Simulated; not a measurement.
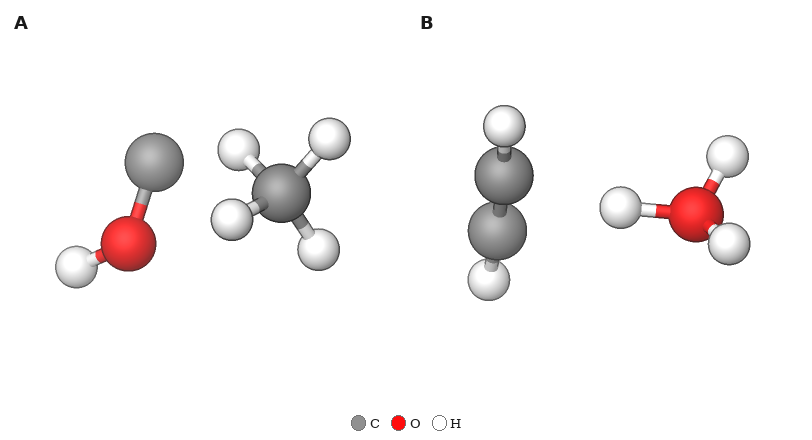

2 stationary structures of one formula. Charge +1, singlet. Geometries: PBE0-D4/def2-TZVP. Electronic energies: RHF-CCSD(T) (frozen core)/def2-TZVPP, without zero-point energy. No frequency run is at hand to confirm each as a minimum. Each is one conformer, not always the lowest.

> Which structure is the most stable?

B is lowest (Cs); A lies 40.9 kcal/mol above it (Cs).

Give E(B) − E(A) in kcal/mol at these levels too: B3LYP-D4/def2-TZVPP; RHF-CCSD(T) (frozen core)/def2-TZVPP; PBE-D4/def2-TZVPP; PBE0-D4/def2-TZVPP; PBE0-D4/def2-TZVP; ωB97M-V/def2-TZVPP; r2SCAN-D4/def2-TZVPP.

| level | E(B) − E(A) (kcal/mol) |
| --- | --- |
| B3LYP-D4/def2-TZVPP | −37.8 |
| RHF-CCSD(T) (frozen core)/def2-TZVPP | −40.9 |
| PBE-D4/def2-TZVPP | −37.0 |
| PBE0-D4/def2-TZVPP | −39.3 |
| PBE0-D4/def2-TZVP | −38.1 |
| ωB97M-V/def2-TZVPP | −39.2 |
| r2SCAN-D4/def2-TZVPP | −36.7 |

Cost: 14 timed runs behind this (inputs of 8 atoms) needed 1.3 to 34 s of wall time each (median 3.2 s), on 2 threads of Arm Neoverse N1 or Arm Neoverse V2. The hosts were shared with other jobs. The program was a development build.
